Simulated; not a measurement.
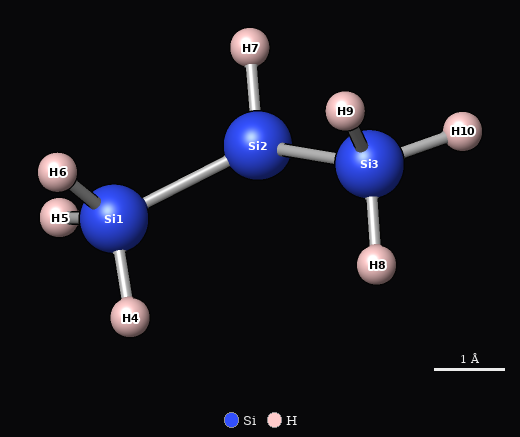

**Figure 1.** The starting structure (ball-and-stick view, seen at a tilt; atoms are numbered from 1 in the order of the input). Bond lengths as drawn: H–Si 1.49 Å and Si–Si 2.33 Å.

# Nudged elastic band of Si$_{3}$H$_{7}$

- system: Si$_{3}$H$_{7}$, multiplicity 2, SMILES [SiH3][SiH][SiH3]
- method: r2SCANh/LANL2DZ, UKS, core potentials LANL2DZ

The geometry was optimised with r2SCANh/LANL2DZ. Figures and captions count atoms from 1; the log counts them from 0 in places.

Input:
```yaml
crystal:
  periodic: [false, false, false]
  atoms:
    - {symbol: Si, position_ang: [-1.327969, 0.853556, -1.211216]}
    - {symbol: Si, position_ang: [0.723164, -0.124986, -0.718255]}
    - {symbol: Si, position_ang: [1.000871, -1.005943, 1.415861]}
    - {symbol: H, position_ang: [-2.419274, -0.059090, -0.782443]}
    - {symbol: H, position_ang: [-1.447435, 1.091256, -2.673555]}
    - {symbol: H, position_ang: [-1.506762, 2.155813, -0.510790]}
    - {symbol: H, position_ang: [1.889806, 0.672625, -1.187906]}
    - {symbol: H, position_ang: [-0.172905, -1.853441, 1.750130]}
    - {symbol: H, position_ang: [1.114970, 0.061120, 2.448711]}
    - {symbol: H, position_ang: [2.228534, -1.841910, 1.472564]}
basis:
  gaussian:
    orbitals: LANL2DZ.json
total_charge: 0
magnetization:
  spin_polarized: true
  initial_magnetization: 1
hamiltonian:
  xc: {name: r2SCANh}
neb:
  images: 3
  max_iterations: 60
  optimiser: lbfgs
  final_atoms:
    - {symbol: Si, position_ang: [-1.317809, 0.873258, -1.216247]}
    - {symbol: Si, position_ang: [0.719104, -0.131454, -0.718049]}
    - {symbol: Si, position_ang: [0.995573, -1.007101, 1.418180]}
    - {symbol: H, position_ang: [-1.423970, 1.116282, -2.678625]}
    - {symbol: H, position_ang: [-1.485084, 2.175730, -0.513388]}
    - {symbol: H, position_ang: [-2.422728, -0.027068, -0.797065]}
    - {symbol: H, position_ang: [1.895989, 0.644078, -1.197841]}
    - {symbol: H, position_ang: [-0.175450, -1.857635, 1.753586]}
    - {symbol: H, position_ang: [1.106862, 0.061297, 2.449969]}
    - {symbol: H, position_ang: [2.226045, -1.838753, 1.474229]}
```

Command:
```bash
dft run input.yaml --threads 1 --pin off --max-ram 2610MiB --events-out events.jsonl --progress --plain --runs-dir runs
```

What the program printed:
```
Functional definition: r2SCANh
  name "r2SCANh"
  parameter a = 0.1
  parameter k0 = 0.174
  parameter k1 = 0.065
  parameter a1 = 4.9479
  exchange = (1 - a)*r2scan_x(k0 = k0, k1 = k1, a1 = a1) + a*exact_x
  correlation = r2scan_c
523 factors; integrals over basis functions are off by at most 2.6e-4 eV
mean field evaluation 1: about -429.1067 eV, gradient 4.4e0 eV
mean field evaluation 2: about -429.3069 eV, gradient 1.2e0 eV
mean field evaluation 4: about -429.3233 eV, gradient 1.3e-1 eV
mean field evaluation 8: about -429.2441 eV, gradient 8.5e-3 eV
mean field -429.24414458 eV, -15.7744313613 hartree, gradient 6.3e-5 eV, S^2 0.755631; 0 other end points of the search recorded, 0 dependent functions left out
the calculation of the forces begins
reference -429.24415619 eV, -15.7744317878 hartree; 10, 9 occupied and 28, 29 virtual orbitals, 523 factors
523 factors; integrals over basis functions are off by at most 2.6e-4 eV
mean field evaluation 16: about -429.1081 eV, gradient 4.4e0 eV
mean field -429.24420627 eV, -15.7744336282 hartree, gradient 6.1e-5 eV, S^2 0.755645; 0 other end points of the search recorded, 0 dependent functions left out
[... from here on the field's lines of each further geometry are left out, up to the last ...]
NEB iter   1: max|band force component| = 2.565e1 eV/Å  barrier→ = 11.3455 eV  barrier← = 11.3456 eV  Δτ_max = 0.2000 Å  (126 SCF iters)
NEB iter   2: max|band force component| = 5.361e0 eV/Å  barrier→ = 2.3958 eV  barrier← = 2.3959 eV  Δτ_max = 0.0703 Å  (88 SCF iters)
NEB iter   3: max|band force component| = 2.878e0 eV/Å  barrier→ = 1.5124 eV  barrier← = 1.5125 eV  Δτ_max = 0.0814 Å  (84 SCF iters)
NEB iter   4: max|band force component| = 1.758e0 eV/Å  barrier→ = 0.8091 eV  barrier← = 0.8092 eV  Δτ_max = 0.1231 Å  (85 SCF iters)
NEB iter   5: max|band force component| = 1.583e0 eV/Å  barrier→ = 0.2819 eV  barrier← = 0.2820 eV  Δτ_max = 0.1009 Å  (87 SCF iters)
NEB iter   6: max|band force component| = 9.087e-1 eV/Å  barrier→ = 0.1003 eV  barrier← = 0.1004 eV  Δτ_max = 0.0758 Å  (84 SCF iters)
NEB iter   7: max|band force component| = 9.230e-1 eV/Å  barrier→ = 0.1085 eV  barrier← = 0.1086 eV  Δτ_max = 0.0166 Å  (84 SCF iters)
NEB iter   8: max|band force component| = 4.758e-1 eV/Å  barrier→ = 0.0565 eV  barrier← = 0.0566 eV  CI = image 2  Δτ_max = 0.0101 Å  (85 SCF iters)
NEB iter   9: max|band force component| = 2.912e-1 eV/Å  barrier→ = 0.0402 eV  barrier← = 0.0403 eV  CI = image 2  Δτ_max = 0.0221 Å  (86 SCF iters)
NEB iter  10: max|band force component| = 1.917e-1 eV/Å  barrier→ = 0.0280 eV  barrier← = 0.0280 eV  CI = image 2  Δτ_max = 0.0088 Å  (86 SCF iters)
NEB iter  11: max|band force component| = 1.042e-1 eV/Å  barrier→ = 0.0245 eV  barrier← = 0.0245 eV  CI = image 2  Δτ_max = 0.0194 Å  (87 SCF iters)
NEB iter  12: max|band force component| = 1.391e-1 eV/Å  barrier→ = 0.0214 eV  barrier← = 0.0215 eV  CI = image 2  Δτ_max = 0.0022 Å  (87 SCF iters)
NEB iter  13: max|band force component| = 6.717e-2 eV/Å  barrier→ = 0.0207 eV  barrier← = 0.0208 eV  CI = image 2  Δτ_max = 0.0047 Å  (62 SCF iters)
NEB iter  14: max|band force component| = 5.447e-2 eV/Å  barrier→ = 0.0199 eV  barrier← = 0.0200 eV  CI = image 2  Δτ_max = 0.0055 Å  (74 SCF iters)
NEB iter  15: max|band force component| = 5.514e-2 eV/Å  barrier→ = 0.0194 eV  barrier← = 0.0195 eV  CI = image 2  Δτ_max = 0.0009 Å  (68 SCF iters)
NEB iter  16: max|band force component| = 4.569e-2 eV/Å  barrier→ = 0.0192 eV  barrier← = 0.0193 eV  CI = image 2  Δτ_max = 0.0258 Å  (57 SCF iters)
the calculation of the forces begins
reference -429.23723362 eV, -15.7741773881 hartree; 10, 9 occupied and 28, 29 virtual orbitals, 523 factors
these checks for a lower state are left out or cut short: stability, starts, cluster_reference, orbital_swaps, neighbouring_geometries, increment
523 factors; integrals over basis functions are off by at most 2.6e-4 eV
mean field -429.24306538 eV, -15.7743917013 hartree, gradient 9.8e-6 eV, S^2 0.755667; 0 other end points of the search recorded, 0 dependent functions left out
the calculation of the forces begins
reference -429.24307673 eV, -15.7743921186 hartree; 10, 9 occupied and 28, 29 virtual orbitals, 523 factors
NEB iter  17: max|band force component| = 3.060e-2 eV/Å  barrier→ = 0.0179 eV  barrier← = 0.0180 eV  CI = image 2  CI's point: of a kind that is not told: the force calls were inconclusive, a negative curvature could not be distinguished from the path's own, the only one lies far off the path, or fixed occupations may fill a level only in part  Δτ_max = 0.0000 Å  (701 SCF iters)
```

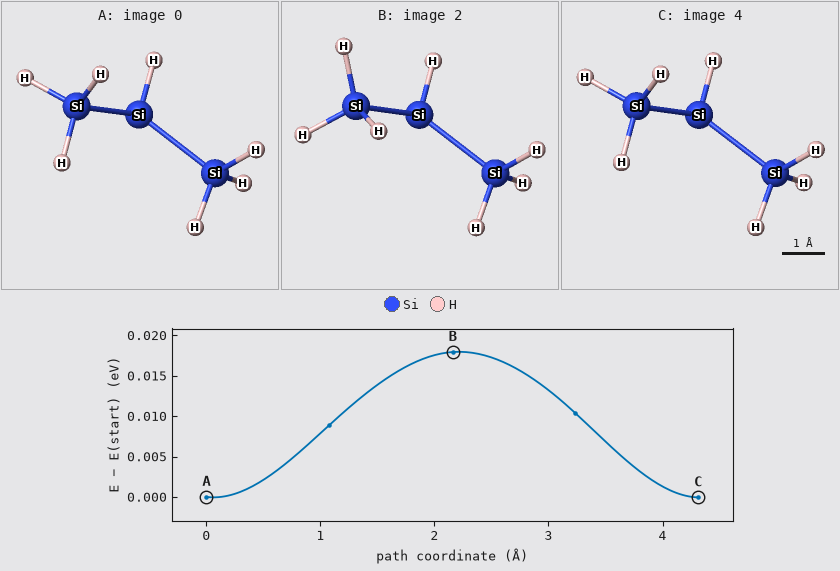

**Figure 2.** Images of the last band (counted from 0; ball-and-stick, seen at a tilt) above the energy along the path; the line is a cubic interpolation that uses the forces. The highest image is number 2, 0.018 eV above the start and 0.018 eV above the end (the climbing image); start and end have the same energy. The path is 4.31 Å long. The band converged in 17 iterations.

```
Total energy: -429.22622387 eV, -15.7737727873 hartree
Atom 0 at    -1.440985     0.599213    -1.253269 Å, force    -0.004756     0.000528    -0.007336 eV/Å
Atom 1 at     0.603143    -0.375127    -0.711518 Å, force    -0.000537     0.000514    -0.003901 eV/Å
Atom 2 at     1.134475    -0.657180     1.532887 Å, force    -0.000128    -0.000097    -0.000832 eV/Å
Atom 3 at    -2.379473    -0.412346    -1.807506 Å, force    -0.001761     0.001190     0.002121 eV/Å
Atom 4 at    -1.243727     1.659859    -2.276035 Å, force    -0.004745     0.002640     0.000685 eV/Å
Atom 5 at    -2.075688     1.200093    -0.049575 Å, force     0.008540    -0.002998     0.000932 eV/Å
Atom 6 at     1.737351     0.123279    -1.536589 Å, force    -0.000598    -0.002524     0.006471 eV/Å
Atom 7 at    -0.018176    -1.271450     2.240891 Å, force    -0.001121    -0.001863    -0.005676 eV/Å
Atom 8 at     1.453364     0.635901     2.199164 Å, force     0.001916     0.003582     0.000671 eV/Å
Atom 9 at     2.312715    -1.553241     1.664652 Å, force     0.003191    -0.000974     0.006866 eV/Å
Dipole moment:    -0.006465     0.028137     0.018153 e Å
this run last wrote the band of iteration 17 to runs//neb_band.json; this run last wrote the band within `neb.f_tol` of iteration 16 to runs//neb_band_at_f_tol.json
```

The last band as extended XYZ (Å, eV, eV/Å):
```
10
Properties=species:S:1:pos:R:3:forces:R:3 image=0 energy=-429.24415
Si   -1.3280    0.8536   -1.2112   -0.0034  -0.0003  -0.0003
Si    0.7232   -0.1250   -0.7183    0.0019   0.0035   0.0007
Si    1.0009   -1.0059    1.4159   -0.0010  -0.0025   0.0024
H    -2.4193   -0.0591   -0.7824    0.0018   0.0015  -0.0012
H    -1.4474    1.0913   -2.6736    0.0030  -0.0006   0.0016
H    -1.5068    2.1558   -0.5108   -0.0006  -0.0003  -0.0003
H     1.8898    0.6726   -1.1879   -0.0034  -0.0043  -0.0001
H    -0.1729   -1.8534    1.7501    0.0024   0.0012  -0.0006
H     1.1150    0.0611    2.4487   -0.0001  -0.0006   0.0003
H     2.2285   -1.8419    1.4726   -0.0006   0.0024  -0.0025
10
Properties=species:S:1:pos:R:3:forces:R:3 image=1 energy=-429.23527
Si   -1.3876    0.7424   -1.2316    0.0095  -0.0093   0.0004
Si    0.6559   -0.2584   -0.7279   -0.0110   0.0002   0.0028
Si    1.0712   -0.8453    1.4842   -0.0051   0.0132  -0.0098
H    -2.4547   -0.2913   -1.2787    0.0000   0.0016   0.0034
H    -1.3056    1.4026   -2.5605    0.0019  -0.0093  -0.0029
H    -1.7897    1.7605   -0.2211    0.0319  -0.0104   0.0004
H     1.8224    0.3796   -1.3972   -0.0109   0.0166   0.0003
H    -0.1073   -1.5670    2.0283   -0.0058  -0.0025   0.0105
H     1.3166    0.3564    2.3289   -0.0037  -0.0043   0.0129
H     2.2618   -1.7304    1.5788   -0.0068   0.0043  -0.0182
10
Properties=species:S:1:pos:R:3:forces:R:3 image=2 energy=-429.22621
Si   -1.4410    0.5992   -1.2533   -0.0048   0.0005  -0.0073
Si    0.6031   -0.3751   -0.7115   -0.0005   0.0005  -0.0039
Si    1.1345   -0.6572    1.5329   -0.0001  -0.0001  -0.0008
H    -2.3795   -0.4123   -1.8075   -0.0018   0.0012   0.0021
H    -1.2437    1.6599   -2.2760   -0.0047   0.0026   0.0007
H    -2.0757    1.2001   -0.0496    0.0085  -0.0030   0.0009
H     1.7374    0.1233   -1.5366   -0.0006  -0.0025   0.0065
H    -0.0182   -1.2714    2.2409   -0.0011  -0.0019  -0.0057
H     1.4534    0.6359    2.1992    0.0019   0.0036   0.0007
H     2.3127   -1.5532    1.6647    0.0032  -0.0010   0.0069
10
Properties=species:S:1:pos:R:3:forces:R:3 image=3 energy=-429.23375
Si   -1.4925    0.4654   -1.2515    0.0103  -0.0030  -0.0008
Si    0.5489   -0.5029   -0.6789   -0.0105   0.0078   0.0023
Si    1.2053   -0.4743    1.5511   -0.0075   0.0132  -0.0106
H    -2.2077   -0.3812   -2.2430    0.0011   0.0080  -0.0075
H    -1.2931    1.8117   -1.8540   -0.0036   0.0005   0.0027
H    -2.3568    0.6063   -0.0501    0.0321  -0.0205   0.0058
H     1.6456   -0.1509   -1.6227   -0.0048  -0.0128  -0.0061
H     0.0787   -0.9540    2.3912   -0.0030   0.0031   0.0180
H     1.5789    0.8956    2.0001   -0.0033   0.0011   0.0143
H     2.3759   -1.3666    1.7608   -0.0108   0.0026  -0.0180
10
Properties=species:S:1:pos:R:3:forces:R:3 image=4 energy=-429.24421
Si   -1.5282    0.3566   -1.2287    0.0009   0.0002  -0.0003
Si    0.4845   -0.6420   -0.6300   -0.0004   0.0012   0.0011
Si    1.2581   -0.2954    1.5352    0.0000   0.0006  -0.0011
H    -2.0053   -0.1916   -2.5251   -0.0005   0.0001  -0.0002
H    -1.3999    1.8341   -1.3657   -0.0002  -0.0005   0.0006
H    -2.5450    0.0727   -0.1834   -0.0006   0.0000  -0.0003
H     1.5445   -0.5081   -1.6669    0.0007  -0.0008  -0.0012
H     0.1591   -0.5683    2.4969    0.0005  -0.0001   0.0004
H     1.7245    1.1036    1.7447   -0.0005  -0.0004   0.0001
H     2.3908   -1.2125    1.8261    0.0001  -0.0002   0.0008
```

Summary:

```csv
quantity,value
outcome,converged
"barrier, forward",0.018 eV
"barrier, backward",0.018 eV
dipole moment (one image of the band),0.16 D
hardware,"1 thread of Arm Neoverse V2, 128 GiB of memory available, shared host"
wall time,3.9 min
peak memory,0.18 GiB
```
